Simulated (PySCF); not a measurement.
**One shape, several levels: CH5GeS (SMILES C[S][GeH2])**

We compute a comparison of 3 runs (UCAM-B3LYP/STO-3G, UCAM-B3LYP/3-21G, UCAM-B3LYP/6-31G*) of CH5GeS. 

The calculation is run with PySCF 2.14.0.

### 1 Starting point

CH5GeS has 8 atoms, charge 0, and is taken as a doublet. As SMILES, `C[S][GeH2]`. Geometry: relaxed at PBE0-D4/def2-TZVP. This is one conformer, not always the lowest.

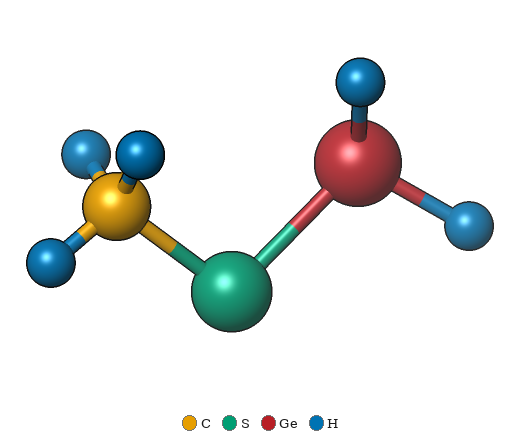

Viewed from a chosen angle; carbon amber, sulfur teal, germanium red, hydrogen blue.

### 2 The polarisability at UCAM-B3LYP/STO-3G (run 1)

Contents of run.py:

```python
import numpy
from pyscf import gto, dft
from pyscf.prop.polarizability import uks

system = gto.M(
    atom=[
    ('C', (-0.638800, 1.117100, -0.402100)),
    ('S', (-0.851700, -0.165700, 0.859600)),
    ('Ge', (0.635300, -1.648900, 0.181700)),
    ('H', (-0.953800, 0.758700, -1.381500)),
    ('H', (0.395600, 1.457800, -0.444800)),
    ('H', (-1.275800, 1.952200, -0.111100)),
    ('H', (1.964600, -0.906300, -0.127100)),
    ('H', (0.816700, -2.622000, 1.369500)),
],
    verbose=4,
    max_memory=1860,
    spin=1,
    basis='sto-3g',
)

mf = dft.UKS(system, xc='cam-b3lyp')
mf.conv_tol = 1e-10
mf.grids.level = 4
mf.kernel()
if not mf.converged:
    mf = mf.newton().run(mf.mo_coeff, mf.mo_occ)

etot = mf.e_tot
print('E(%s) = %.9f' % ('CAM-B3LYP', etot))
pol = uks.Polarizability(mf)
alpha = pol.polarizability()
print('isotropic polarizability %.4f bohr^3' % (numpy.trace(alpha) / 3))
alpha_w = pol.polarizability_with_freq(freq=0.0774)
```

Command:

```
$ OMP_NUM_THREADS=1 python run.py
```

The program printed:

```text
PySCF version 2.14.0

[... 57 lines left out ...]
WARN: HOMO -0.346489166660217 >= LUMO -0.34648916666023
[... 62 lines left out ...]
converged SCF energy = -2487.43986184176  <S^2> = 0.75185378  2S+1 = 2.0018529
[... 3 lines left out ...]
isotropic polarizability 29.3245 bohr^3
```

Run time: 47 s. Hardware: 1 thread of Arm Neoverse V1, shared host; peak memory 0.44 GiB.

### 3 The response to a field at UCAM-B3LYP/3-21G (run 2)

Contents of run.py:

```python
# C[S][GeH2]
import numpy
from pyscf import gto, dft
from pyscf.prop.polarizability import uks

molecule = gto.M(
    atom='''
C     -1.207157     2.111013    -0.759859
S     -1.609480    -0.313128     1.624409
Ge     1.200543    -3.115969     0.343363
H     -1.802421     1.433735    -2.610657
H      0.747576     2.754843    -0.840550
H     -2.410913     3.689123    -0.209949
H      3.712556    -1.712659    -0.240184
H      1.543339    -4.954862     2.587980
''',
    spin=1,
    basis='3-21g',
    max_memory=1860,
    verbose=3,
    unit='bohr',
)

mf = dft.UKS(molecule)
mf.xc = 'cam-b3lyp'
mf.conv_tol = 1e-10
mf.grids.level = 4
mf.kernel()
if not mf.converged:
    mf = mf.newton().run(mf.mo_coeff, mf.mo_occ)

e_tot = mf.e_tot
print('E(%s) = %.9f' % ('CAM-B3LYP', e_tot))
pol = uks.Polarizability(mf)
alpha = pol.polarizability()
print('isotropic polarizability %.4f bohr^3' % (numpy.trace(alpha) / 3))
alpha_w = pol.polarizability_with_freq(freq=0.0774)
```

Command:

```
$ OMP_NUM_THREADS=1 python run.py
```

The program printed:

```text
WARN: HOMO -0.19711154888608 >= LUMO -0.197111548886071

converged SCF energy = -2504.10477947857  <S^2> = 0.75190798  2S+1 = 2.0019071
E(CAM-B3LYP) = -2504.104779479
isotropic polarizability 51.8553 bohr^3
```

It took 67 s on 1 thread of Arm Neoverse V1, shared host; peak memory 0.48 GiB.

### 4 The response to a field at UCAM-B3LYP/6-31G(d) (spherical functions) (run 3)

Contents of job.py:

```python
# C[S][GeH2]
import numpy
from pyscf import gto, dft
from pyscf.prop.polarizability import uks

system = gto.Mole()
system.atom = '''
C       -0.638800       1.117100      -0.402100
S       -0.851700      -0.165700       0.859600
Ge       0.635300      -1.648900       0.181700
H       -0.953800       0.758700      -1.381500
H        0.395600       1.457800      -0.444800
H       -1.275800       1.952200      -0.111100
H        1.964600      -0.906300      -0.127100
H        0.816700      -2.622000       1.369500
'''
system.spin = 1
system.max_memory = 1860
system.verbose = 4
system.basis = '6-31g*'
system.build()

ks = dft.UKS(system, xc='cam-b3lyp')
ks.conv_tol = 1e-10
ks.grids.level = 4
ks.kernel()
if not ks.converged:
    ks = ks.newton().run(ks.mo_coeff, ks.mo_occ)

energy = ks.e_tot
print(f'total energy: {energy:.8f} hartree')
pol = uks.Polarizability(ks)
alpha = pol.polarizability()
print('isotropic polarizability %.4f bohr^3' % (numpy.trace(alpha) / 3))
alpha_w = pol.polarizability_with_freq(freq=0.0774)
```

Command:

```
$ OMP_NUM_THREADS=1 python job.py
```

The program printed:

```text
PySCF version 2.14.0

[... 57 lines left out ...]
WARN: HOMO -0.164833142172676 >= LUMO -0.164833142172673
[... 54 lines left out ...]
converged SCF energy = -2516.07594807072  <S^2> = 0.75331949  2S+1 = 2.0033167
total energy: -2516.07594807 hartree
[... 2 lines left out ...]
isotropic polarizability 56.6326 bohr^3
```

Wall time 2.7 min (1 thread of Arm Neoverse V1, shared host); peak memory 0.54 GiB.

### 5 All runs side by side

```csv
run,level,energy (Eh),dipole moment (D),HOMO energy (eV),LUMO energy (eV),wall time
1,UCAM-B3LYP/STO-3G,-2487.439862,0.82,-4.06,1.64,47 s
2,UCAM-B3LYP/3-21G,-2504.104779,1.86,-6.94,-1.89,67 s
3,UCAM-B3LYP/6-31G* (spherical functions),-2516.075948,1.53,-6.95,-1.84,2.7 min
```

### 6 Outcome

```
                                   quantity           value
                        run 3: total energy  -2516.07595 Eh
                       run 3: dipole moment          1.53 D
  run 3: HOMO energy (highest over α and β)        -6.95 eV
   run 3: LUMO energy (lowest over α and β)        -1.84 eV
                                run 3: ⟨S²⟩           0.753
          run 3: mean static polarisability      56.6 bohr³
run 3: mean polarisability at ω = 0.0774 Eh      61.4 bohr³
```

What this shows: The dipole moment (its size) runs from 0.82 D (UCAM-B3LYP/STO-3G) to 1.86 D (UCAM-B3LYP/3-21G). In run 1 the basis is minimal, so the values are rough. All runs together took 4.6 min, the longest 2.7 min.
